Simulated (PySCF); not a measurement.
# BPH3F3 (SMILES [BH3-][P+](F)(F)F): levels of theory compared

Wanted: a comparison of 4 runs (HF/STO-3G, B3LYP/6-31G*, PBE0/def2-SVP, wB97X/cc-pVTZ) of BPH3F3. The job is set up through a Python script.

The results are computed with PySCF 2.14.0.

1 further run of the same task is left out (set aside as unsound or not needed).

## (1) The system as given

The species is BPH3F3 (8 atoms), meant as a singlet with charge 0. As SMILES, `[BH3-][P+](F)(F)F`. The shape is that of a PBE0-D4/def2-TZVP optimisation.

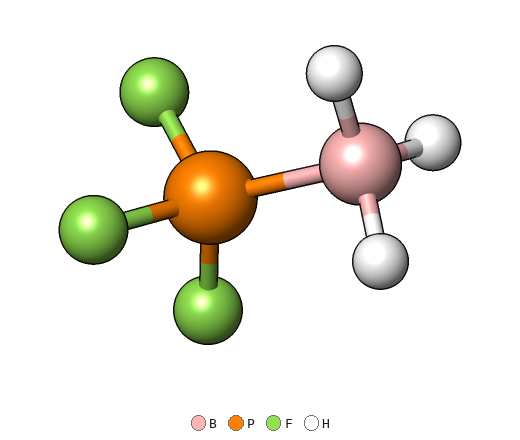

Viewed from a chosen angle; boron pink, phosphorus orange, fluorine green, hydrogen white.

## (2) Energy and forces at HF/STO-3G (run 1)

The input, run.py:

```python
# [BH3-][P+](F)(F)F
import pyscf.grad
from pyscf import gto, scf

system = gto.M(
    atom=[
    ('B', (-0.079940, 0.958130, 0.502960)),
    ('P', (0.055250, -0.662160, -0.347680)),
    ('F', (0.301370, -1.910790, 0.523410)),
    ('F', (-1.155920, -1.141880, -1.173150)),
    ('F', (1.178770, -0.833130, -1.390240)),
    ('H', (-1.022770, 0.798330, 1.239980)),
    ('H', (-0.266070, 1.727350, -0.408780)),
    ('H', (0.989320, 1.064150, 1.053500)),
],
    basis='sto-3g',
    charge=0,
    verbose=3,
    max_memory=1860,
    spin=0,
)

mf = scf.RHF(system)
mf.conv_tol = 1e-10
mf.kernel()
if not mf.converged:
    mf = mf.newton().run(mf.mo_coeff, mf.mo_occ)

e_tot = mf.e_tot
print(f'total energy: {e_tot:.8f} hartree')
grad = mf.Gradients().kernel()
dip = mf.dip_moment()
pop, q = mf.mulliken_pop()
```

On the command line:

```sh
$ OMP_NUM_THREADS=1 python run.py
```

Output:

```text
converged SCF energy = -657.102661366017
total energy: -657.10266137 hartree
--------------- RHF gradients ---------------
         x                y                z
0 B     0.0044696233    -0.0535475183    -0.0281373128
1 P     0.0026778462    -0.0320754474    -0.0168197773
2 F    -0.0097677309     0.0506480601    -0.0330162933
3 F     0.0471276150     0.0206239141     0.0332228400
4 F    -0.0440236406     0.0085707145     0.0416992164
5 H    -0.0246253062    -0.0086336715     0.0172307415
6 H    -0.0045672686     0.0160005434    -0.0264677840
7 H     0.0287088619    -0.0015865948     0.0122883695
----------------------------------------------
Dipole moment(X, Y, Z, Debye):  0.23661, -2.83577, -1.48903
 ** Mulliken pop  **
pop of  0 B 1s            1.98819
pop of  0 B 2s            0.91883
pop of  0 B 2px           0.87187
pop of  0 B 2py           0.59305
pop of  0 B 2pz           0.79642
pop of  1 P 1s            1.99973
pop of  1 P 2s            1.99067
pop of  1 P 3s            1.37852
pop of  1 P 2px           1.97352
pop of  1 P 2py           1.97656
pop of  1 P 2pz           1.97434
pop of  1 P 3px           0.68165
pop of  1 P 3py           0.98889
pop of  1 P 3pz           0.76473
pop of  2 F 1s            1.99920
pop of  2 F 2s            1.96274
pop of  2 F 2px           1.92673
pop of  2 F 2py           1.59284
pop of  2 F 2pz           1.79156
pop of  3 F 1s            1.99920
pop of  3 F 2s            1.96275
pop of  3 F 2px           1.62467
pop of  3 F 2py           1.89860
pop of  3 F 2pz           1.78785
pop of  4 F 1s            1.99920
pop of  4 F 2s            1.96275
pop of  4 F 2px           1.66455
pop of  4 F 2py           1.94926
pop of  4 F 2pz           1.69732
pop of  5 H 1s            1.09462
pop of  6 H 1s            1.09460
pop of  7 H 1s            1.09461
 ** Mulliken atomic charges  **
charge of    0B =     -0.16835
charge of    1P =      1.27140
charge of    2F =     -0.27307
charge of    3F =     -0.27307
charge of    4F =     -0.27307
charge of    5H =     -0.09462
charge of    6H =     -0.09460
charge of    7H =     -0.09461
```

It took 1.3 s on 1 thread of Arm Neoverse V2, shared host; peak memory 0.12 GiB.

## (3) Energy and gradient at B3LYP/6-31G(d) (spherical functions) (run 2)

The input, job.py:

```python
from pyscf import gto, dft

mol = gto.M(
    atom='''
B     -0.079940     0.958130     0.502960
P      0.055250    -0.662160    -0.347680
F      0.301370    -1.910790     0.523410
F     -1.155920    -1.141880    -1.173150
F      1.178770    -0.833130    -1.390240
H     -1.022770     0.798330     1.239980
H     -0.266070     1.727350    -0.408780
H      0.989320     1.064150     1.053500
''',
    charge=0,
    max_memory=1860,
    verbose=4,
    basis='6-31g*',
    spin=0,
)

calc0 = dft.RKS(mol, xc='b3lyp')
calc0.grids.level = 5
calc0.conv_tol = 1e-10
calc0.kernel()
if not calc0.converged:
    calc0 = calc0.newton().run(calc0.mo_coeff, calc0.mo_occ)

etot = calc0.e_tot
print(f'total energy: {etot:.8f} hartree')
grad = calc0.nuc_grad_method().kernel()
calc0.analyze()
```

On the command line:

```sh
$ OMP_NUM_THREADS=1 python job.py
```

Output:

```text
PySCF version 2.14.0

[... 94 lines left out ...]
DFT Exchange-Correlation Energy =      -60.025252559253516
[... 9 lines left out ...]
MO #8   energy= -4.9208708151035   occ= 2
[... 7 lines left out ...]
MO #16  energy= -0.602376499411531 occ= 2
[... 7 lines left out ...]
MO #24  energy= -0.340979241027979 occ= 2
[... 7 lines left out ...]
MO #32  energy= 0.174081787750337  occ= 0
[... 7 lines left out ...]
MO #40  energy= 0.583331364018088  occ= 0
[... 7 lines left out ...]
MO #48  energy= 1.02441762464365   occ= 0
[... 7 lines left out ...]
MO #56  energy= 1.34583849503616   occ= 0
[... 7 lines left out ...]
MO #64  energy= 1.75916656717734   occ= 0
[... 7 lines left out ...]
MO #72  energy= 1.89021762250626   occ= 0
[... 7 lines left out ...]
MO #80  energy= 2.93961358732643   occ= 0
[... 52 lines left out ...]
pop of  3 F 2py           1.89637
pop of  3 F 2pz           1.84740
pop of  3 F 3px           0.00046
pop of  3 F 3py           0.00166
pop of  3 F 3pz           0.00091
pop of  3 F 3dxy          0.00349
pop of  3 F 3dyz          0.00178
pop of  3 F 3dz^2         0.00233
pop of  3 F 3dxz          0.00590
pop of  3 F 3dx2-y2       0.00354
pop of  4 F 1s            1.99997
pop of  4 F 2s            1.84824
pop of  4 F 3s            0.00283
pop of  4 F 2px           1.79746
pop of  4 F 2py           1.91615
pop of  4 F 2pz           1.81222
pop of  4 F 3px           0.00051
pop of  4 F 3py           0.00170
pop of  4 F 3pz           0.00081
pop of  4 F 3dxy          0.00208
pop of  4 F 3dyz          0.00175
pop of  4 F 3dz^2         0.00308
pop of  4 F 3dxz          0.00714
pop of  4 F 3dx2-y2       0.00298
pop of  5 H 1s            0.95992
pop of  5 H 2s            0.00353
pop of  6 H 1s            0.95992
pop of  6 H 2s            0.00353
pop of  7 H 1s            0.95992
pop of  7 H 2s            0.00353
 ** Mulliken atomic charges  **
charge of    0B =     -0.65985
charge of    1P =      1.74100
charge of    2F =     -0.39693
charge of    3F =     -0.39693
charge of    4F =     -0.39693
charge of    5H =      0.03655
charge of    6H =      0.03655
charge of    7H =      0.03655
Dipole moment(X, Y, Z, Debye):  0.13777, -1.65113, -0.86700
```

Run time: 25 s. Hardware: 1 thread of Arm Neoverse V2, shared host; peak memory 0.78 GiB.

Run 3 isn't shown in full; the table further down has it.

## (4) Energy and gradient at wB97X/cc-pVTZ (run 4)

The input, geometry.xyz:

```xyz
8

B     -0.079940     0.958130     0.502960
P      0.055250    -0.662160    -0.347680
F      0.301370    -1.910790     0.523410
F     -1.155920    -1.141880    -1.173150
F      1.178770    -0.833130    -1.390240
H     -1.022770     0.798330     1.239980
H     -0.266070     1.727350    -0.408780
H      0.989320     1.064150     1.053500
```

The input, calc.py:

```python
# [BH3-][P+](F)(F)F
from pyscf import gto, dft

mol = gto.M(
    atom='geometry.xyz',
    basis='cc-pvtz',
    verbose=3,
    max_memory=1860,
    charge=0,
)

calc0 = dft.RKS(mol, xc='wb97x')
calc0.grids.level = 5
calc0.conv_tol = 1e-10
calc0.kernel()
if not calc0.converged:
    calc0 = calc0.newton().run(calc0.mo_coeff, calc0.mo_occ)

etot = calc0.e_tot
print('E = %.10f Eh' % etot)
grad = calc0.nuc_grad_method().kernel()
calc0.analyze()
```

On the command line:

```sh
$ OMP_NUM_THREADS=1 python calc.py
```

Output:

```text
converged SCF energy = -667.694237341989
[... 18 lines left out ...]
MO #9   energy= -5.00006856003503  occ= 2
[... 16 lines left out ...]
MO #26  energy= 0.0928230249337795 occ= 0
[... 16 lines left out ...]
MO #43  energy= 0.535219008110497  occ= 0
[... 16 lines left out ...]
MO #60  energy= 0.934056161666426  occ= 0
[... 16 lines left out ...]
MO #77  energy= 1.47838699098569   occ= 0
[... 16 lines left out ...]
MO #94  energy= 2.03036335189532   occ= 0
[... 16 lines left out ...]
MO #111 energy= 2.73213852052404   occ= 0
[... 16 lines left out ...]
MO #128 energy= 3.86999798753161   occ= 0
[... 16 lines left out ...]
MO #145 energy= 4.79532153857099   occ= 0
[... 16 lines left out ...]
MO #162 energy= 6.88473307586717   occ= 0
[... 16 lines left out ...]
MO #179 energy= 8.29077199083166   occ= 0
[... 16 lines left out ...]
MO #196 energy= 11.4636695368222   occ= 0
[... 9 lines left out ...]
Dipole moment(X, Y, Z, Debye):  0.13157, -1.57666, -0.82786
```

Run time: 3.5 min. Hardware: 1 thread of Arm Neoverse V2, shared host; peak memory 3 GiB.

## (5) Overview of the runs

| run | level | integration grid | energy (Eh) | dipole moment (D) | HOMO energy (eV) | LUMO energy (eV) | wall time |
| --- | --- | --- | --- | --- | --- | --- | --- |
| 1 | HF/STO-3G | – | -657.102661 | 3.21 | -10.65 | 10.26 | 1.3 s |
| 2 | B3LYP/6-31G* (spherical functions) | 5 | -667.600437 | 1.87 | -9.28 | 0.30 | 25 s |
| 3 | PBE0/def2-SVP | 5 | -666.792640 | 1.74 | -9.66 | 0.41 | 25 s |
| 4 | wB97X/cc-pVTZ | 5 | -667.694237 | 1.79 | -12.18 | 2.53 | 3.5 min |

## (6) Outcome

```
                       quantity          value
            run 4: total energy  -667.69424 Eh
           run 4: dipole moment         1.79 D
             run 4: HOMO energy      -12.18 eV
             run 4: LUMO energy        2.53 eV
           run 4: HOMO–LUMO gap       14.70 eV
run 4: largest force on an atom     0.407 eV/Å
```

In words: The dipole moment (its size) runs from 1.74 D (PBE0/def2-SVP) to 3.21 D (HF/STO-3G). The two ends differ in method and basis. The HOMO–LUMO gap runs from 9.58 eV (B3LYP/6-31G*) to 20.91 eV (HF/STO-3G). Totals of different functionals can't be ranked against each other. In run 1 the basis is minimal, so the values are rough. All runs together took 4.4 min, the longest 3.5 min.
